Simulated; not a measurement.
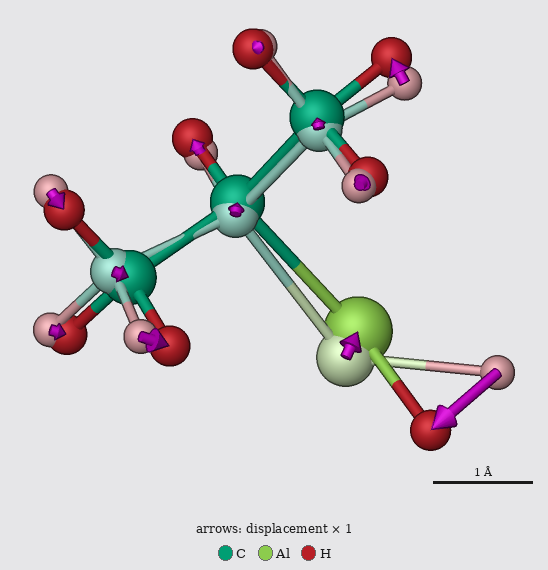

This is a relaxation of C3H8Al (multiplicity 2). The starting structure is drawn faded, the final one solid; purple arrows show the displacements, at their true length. The two geometries are superimposed by the best rigid fit.

Style: ball-and-stick. Shown at a tilt.

The start comes from PBE-D4/def2-SVP.

These are results of an electronic-structure code, UKS PBE0-D4/def2-TZVP, not measurements.

Input file:
```yaml
crystal:
  periodic: [false, false, false]
  atoms:
    - {symbol: C, position_ang: [-0.098031, 0.915908, -1.138402]}
    - {symbol: C, position_ang: [-0.024341, -0.393053, -0.333776]}
    - {symbol: C, position_ang: [0.865207, -0.263051, 0.911245]}
    - {symbol: Al, position_ang: [-1.861538, -1.066594, 0.161847]}
    - {symbol: H, position_ang: [-0.702786, 0.812282, -2.063596]}
    - {symbol: H, position_ang: [-0.542534, 1.744907, -0.544993]}
    - {symbol: H, position_ang: [0.916264, 1.260005, -1.444310]}
    - {symbol: H, position_ang: [0.399463, -1.181286, -1.000278]}
    - {symbol: H, position_ang: [0.468228, 0.491148, 1.624606]}
    - {symbol: H, position_ang: [0.962163, -1.217100, 1.470130]}
    - {symbol: H, position_ang: [1.896091, 0.064131, 0.640082]}
    - {symbol: H, position_ang: [-2.201286, -1.222297, 1.751344]}
basis:
  gaussian: {orbitals: def2-TZVP}
magnetization: {spin_polarized: true, initial_magnetization: 1}
hamiltonian: {xc: pbe0, dispersion: d4}
relax: {f_tol: 0.005, max_steps: 150}
```

Run as
```bash
dft run in.yaml --threads 4 --pin off --events-out ev --progress --plain --max-ram 10444MiB
```

Q: Which element moves most?

A: Hydrogen: up to 0.99 Å, against 0.31 Å for aluminium.

Q: Describe the change and its energy.

A: The energy falls by 0.067 eV in 23 accepted moves (24 points after the start). The largest force component goes from 0.49 to 0.00047 eV/Å. The line search rejected the trial step at point 19 of the run, counted from 0. The atom that moves furthest after the best rigid fit is H12 (0.99 Å). Largest moves by element: H 0.99 Å, Al 0.31 Å, C 0.18 Å. Some distances before and after: C2–Al4 2.019 → 1.991 Å, C2–H8 1.116 → 1.095 Å, Al4–H12 1.633 → 1.614 Å, C3–H11 1.115 → 1.098 Å. Among the angles between lasting bonds that change: Al4–C2–H8 104.9° → 110.1°, C1–C2–Al4 111.6° → 108.8°, C2–Al4–H12 117.4° → 114.6°. Among other motions, groups turn about C2–Al4 by about 55°. Cost: 96 s on 4 threads of Arm Neoverse V2, with other jobs on the host.
